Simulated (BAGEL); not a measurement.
# CH6BS− (SMILES [BH3-]SC): HF/6-31G(d) (density fitting with qzvpp-jkfit, spherical functions)

Aim: the vertical ionisation energy of CH6BS− at HF/6-31G* (density fitting with qzvpp-jkfit, spherical functions), from 2 runs. 

The calculation is run with BAGEL 1.2.2.

2 further runs of the same task are left out: 2 set aside as unsound or not needed.

### Step 1. The structure to begin with

The species is CH6BS− (9 atoms), meant as a singlet with charge -1. As SMILES, `[BH3-]SC`. The shape is that of a GFN2-xTB optimisation.

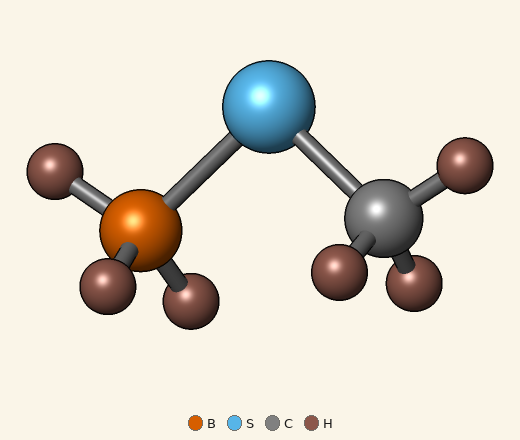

The structure, seen from a chosen angle (boron orange, sulfur blue, carbon grey, hydrogen brown).

### Step 2. A single-point energy at HF/6-31G(d) (density fitting with qzvpp-jkfit, spherical functions)

The input, input.json:

```json
{ "bagel" : [

{
  "title" : "molecule",
  "basis" : "6-31gs.json",
  "df_basis" : "qzvpp-jkfit",
  "angstrom" : true,
  "geometry" : [
    { "atom" : "B", "xyz" : [   -0.618650,    0.654210,   -1.106450 ] },
    { "atom" : "S", "xyz" : [    1.109260,    0.563060,   -0.203960 ] },
    { "atom" : "C", "xyz" : [    0.645970,   -0.629560,    1.087830 ] },
    { "atom" : "H", "xyz" : [   -0.878720,   -0.466720,   -1.485030 ] },
    { "atom" : "H", "xyz" : [   -0.491280,    1.422310,   -2.023830 ] },
    { "atom" : "H", "xyz" : [   -1.423490,    1.049130,   -0.291080 ] },
    { "atom" : "H", "xyz" : [   -0.177570,   -0.222320,    1.673300 ] },
    { "atom" : "H", "xyz" : [    0.327520,   -1.560850,    0.620290 ] },
    { "atom" : "H", "xyz" : [    1.506950,   -0.809250,    1.728930 ] }
  ]
},
{
  "title" : "hf",
  "charge" : -1
},
{
  "title" : "print",
  "file" : "orbitals.molden",
  "orbitals" : true
}

]}
```

The basis set 6-31G* is read from a file made from the Basis Set Exchange's data (not shown).

On the command line:

```sh
BAGEL_NUM_THREADS=1 BAGEL input.json > input.out
```

Log:

```text
* using 1 threads per process

  ===============================================================
  ===============================================================

  *** Geometry ***

  { "atom" : "B", "xyz" : [     -1.169079,      1.236278,     -2.090887 ] },
  { "atom" : "S", "xyz" : [      2.096198,      1.064029,     -0.385429 ] },
  { "atom" : "C", "xyz" : [      1.220706,     -1.189696,      2.055701 ] },
  { "atom" : "H", "xyz" : [     -1.660540,     -0.881973,     -2.806300 ] },
  { "atom" : "H", "xyz" : [     -0.928385,      2.687776,     -3.824484 ] },
  { "atom" : "H", "xyz" : [     -2.690006,      1.982568,     -0.550061 ] },
  { "atom" : "H", "xyz" : [     -0.335559,     -0.420124,      3.162079 ] },
  { "atom" : "H", "xyz" : [      0.618923,     -2.949579,      1.172178 ] },
  { "atom" : "H", "xyz" : [      2.847723,     -1.529261,      3.267204 ] },

  Number of auxiliary basis functions:      386

  Since a DF basis is specified, we compute 2- and 3-index integrals:
    o Being stored without compression. Storage requirement is 0.010 GB

  Number of basis functions:       58
  Number of electrons      :       33

    * METHOD: MOLECULE                             0.27

  *** RHF ***

  === Nuclear Repulsion ===
    99.4017758891

      * DIIS with orbital gradients will be used.

  === RHF iteration (6-31gs.json) ===
      0       -463.47275300          0.01493492           0.05
      1       -463.55177940          0.00479217           0.05
      2       -463.55974703          0.00141959           0.04
      3       -463.56054363          0.00022070           0.04
      4       -463.56056970          0.00008254           0.05
      5       -463.56057320          0.00002303           0.05
      6       -463.56057364          0.00000613           0.05
      7       -463.56057367          0.00000153           0.05
      8       -463.56057367          0.00000043           0.04
      9       -463.56057367          0.00000010           0.03
     10       -463.56057367          0.00000003           0.04
     11       -463.56057367          0.00000001           0.04
    * SCF iteration converged.

    * Permanent dipole moment:
           (   -0.792587,     0.825420,    -1.401331) a.u.

    * METHOD: HF                                   0.80

    * METHOD: PRINT                                0.01

  ===============================================================
```

Run time: 1.6 s. Hardware: 1 thread of Intel Xeon at 2.50GHz (Skylake/Cascade Lake), shared host.

### Step 3. Doublet neutral CH6BS

The input, job.json:

```json
{ "bagel": [

{
  "title": "molecule",
  "basis": "6-31gs.json",
  "df_basis": "qzvpp-jkfit",
  "angstrom": "true",
  "geometry": [
    { "atom": "B", "xyz": [   -0.618650,    0.654210,   -1.106450 ] },
    { "atom": "S", "xyz": [    1.109260,    0.563060,   -0.203960 ] },
    { "atom": "C", "xyz": [    0.645970,   -0.629560,    1.087830 ] },
    { "atom": "H", "xyz": [   -0.878720,   -0.466720,   -1.485030 ] },
    { "atom": "H", "xyz": [   -0.491280,    1.422310,   -2.023830 ] },
    { "atom": "H", "xyz": [   -1.423490,    1.049130,   -0.291080 ] },
    { "atom": "H", "xyz": [   -0.177570,   -0.222320,    1.673300 ] },
    { "atom": "H", "xyz": [    0.327520,   -1.560850,    0.620290 ] },
    { "atom": "H", "xyz": [    1.506950,   -0.809250,    1.728930 ] }
  ]
},
{
  "title": "uhf",
  "nopen": 1
},
{
  "title": "print",
  "file": "orbitals.molden",
  "orbitals": "true"
}

]}
```

The basis set 6-31G* is read from a file made from the Basis Set Exchange's data (not shown).

On the command line:

```sh
BAGEL_NUM_THREADS=1 BAGEL job.json > job.out
```

Log:

```text
* using 1 threads per process

  ===============================================================
  ===============================================================

  *** Geometry ***

  { "atom" : "B", "xyz" : [     -1.169079,      1.236278,     -2.090887 ] },
  { "atom" : "S", "xyz" : [      2.096198,      1.064029,     -0.385429 ] },
  { "atom" : "C", "xyz" : [      1.220706,     -1.189696,      2.055701 ] },
  { "atom" : "H", "xyz" : [     -1.660540,     -0.881973,     -2.806300 ] },
  { "atom" : "H", "xyz" : [     -0.928385,      2.687776,     -3.824484 ] },
  { "atom" : "H", "xyz" : [     -2.690006,      1.982568,     -0.550061 ] },
  { "atom" : "H", "xyz" : [     -0.335559,     -0.420124,      3.162079 ] },
  { "atom" : "H", "xyz" : [      0.618923,     -2.949579,      1.172178 ] },
  { "atom" : "H", "xyz" : [      2.847723,     -1.529261,      3.267204 ] },

  Number of auxiliary basis functions:      386

  Since a DF basis is specified, we compute 2- and 3-index integrals:
    o Being stored without compression. Storage requirement is 0.010 GB

  Number of basis functions:       58
  Number of electrons      :       33

    * METHOD: MOLECULE                             0.33

  *** Open-shell HF ***

  === Nuclear Repulsion ===
    99.4017758891

      * DIIS with orbital gradients will be used.

  === UHF iteration (6-31gs.json) ===
      0       -463.40415634          0.02837980           0.07
      1       -463.48167752          0.00929718           0.11
      2       -463.49263355          0.00371565           0.08
      3       -463.49483647          0.00146635           0.08
      4       -463.49568954          0.00050521           0.09
      5       -463.49582892          0.00024063           0.10
      6       -463.49586704          0.00004789           0.10
      7       -463.49587053          0.00001704           0.10
      8       -463.49587169          0.00000407           0.09
      9       -463.49587188          0.00000147           0.09
     10       -463.49587194          0.00000072           0.09
     11       -463.49587197          0.00000035           0.09
     12       -463.49587197          0.00000019           0.09
     13       -463.49587198          0.00000008           0.08
     14       -463.49587198          0.00000005           0.08
     15       -463.49587198          0.00000003           0.08
     16       -463.49587198          0.00000002           0.08
     17       -463.49587198          0.00000001           0.08
     18       -463.49587198          0.00000001           0.07
    * SCF iteration converged.

    * S^2 (UHF) is 0.7625

    * Permanent dipole moment:
           (   -1.052038,     0.617666,    -1.257536) a.u.

    * METHOD: UHF                                  1.86

    * METHOD: PRINT                                0.00

  ===============================================================
```

Run time: 2.6 s. Hardware: 1 thread of Intel Xeon at 2.50GHz (Skylake/Cascade Lake), shared host.

### Step 4. Summary of results

At HF/6-31G* (density fitting with qzvpp-jkfit, spherical functions):

```
                                                             quantity          value
                                         singlet CH6BS−: total energy  -463.56057 Eh
                                          singlet CH6BS−: HOMO energy       -3.08 eV
                                          singlet CH6BS−: LUMO energy       10.61 eV
singlet CH6BS−: HOMO–LUMO gap (to an unbound level, set by the basis)       13.69 eV
                                  doublet neutral CH6BS: total energy  -463.49587 Eh
                                 doublet neutral CH6BS: dipole moment         4.45 D
                                          doublet neutral CH6BS: ⟨S²⟩          0.762
                  vertical detachment energy (to the doublet neutral)       1.761 eV
```

**Reading.** Removing an electron at fixed nuclei costs 1.76 eV (41 kcal/mol). −ε(HOMO) before ionisation, 3.08 eV, is 1.32 eV above this ionisation energy.
